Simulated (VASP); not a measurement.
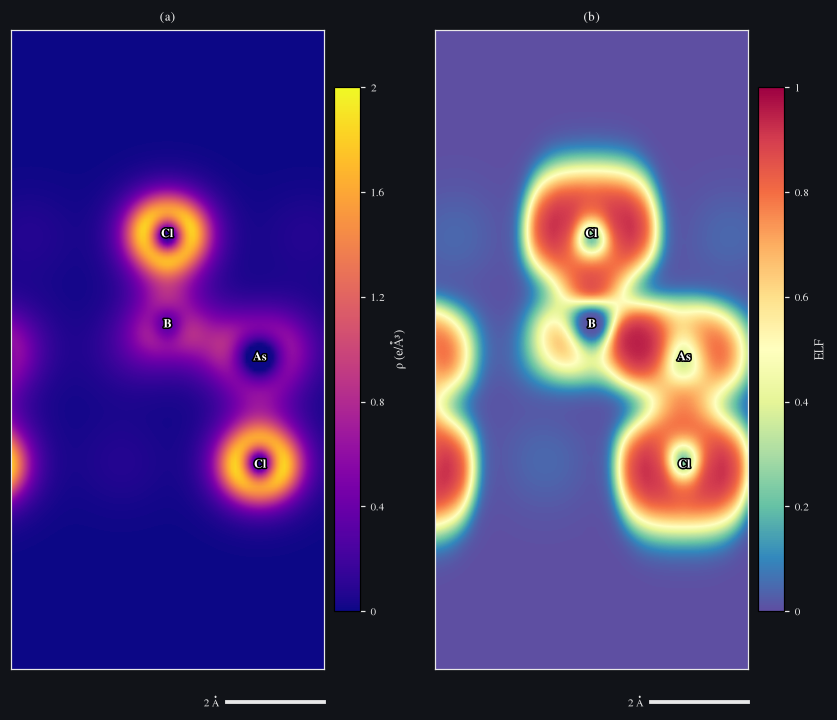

*BAsCl2 (slab). (a) valence pseudo-density; (b) ELF on the (110) plane of the calculation cell, a cut from vacuum to vacuum.*

Not relaxed (largest force 1.1 eV/Å).

Level of theory: VASP Kohn-Sham DFT of a periodic cell, PBE with D3(BJ), VASP PAW PBE potentials, recommended (VASP).

The density is the valence pseudo-density of a PAW calculation; it isn't the true density close to the nuclei.

```xyz
4
Lattice="3.3150 0.0000 0.0000 -1.6575 2.8709 0.0000 0.0000 0.0000 32.0000" Properties=species:S:1:pos:R:3 pbc="T T T"
B     0.0000    1.9139   16.3382
As    1.6575    0.9569   15.6618
Cl    0.0000    1.9139   18.1984
Cl    1.6575    0.9569   13.4515
```

### What do the fields say about this system?

The section cuts through B, As and Cl sites.
B–Cl (1.86 Å): the density is about 1.1 e/Å³ at the midpoint; the ELF peaks at about 0.85 between the atoms; a polar covalent bond.
B–As (2.03 Å): ρ at the midpoint is about 0.81 e/Å³; the ELF peaks at about 0.95 between the atoms (a covalent bond).
As–Cl (2.21 Å): ρ at the midpoint is about 0.73 e/Å³; the ELF peaks at about 0.80 between the atoms: a shared but strongly polarised pair.
The density dies away to nearly zero in the vacuum.
The ELF also peaks beside Cl, away from the bonds: lone-pair regions.

The PBE+D3(BJ) single point behind this (4 atoms in its input) needed 85 s of wall time on one MPI rank of Intel Xeon 6975P-C (Granite Rapids). Launch command: `mpirun -np 1 vasp_std > vasp.out`. The host was shared, so the time is rough.
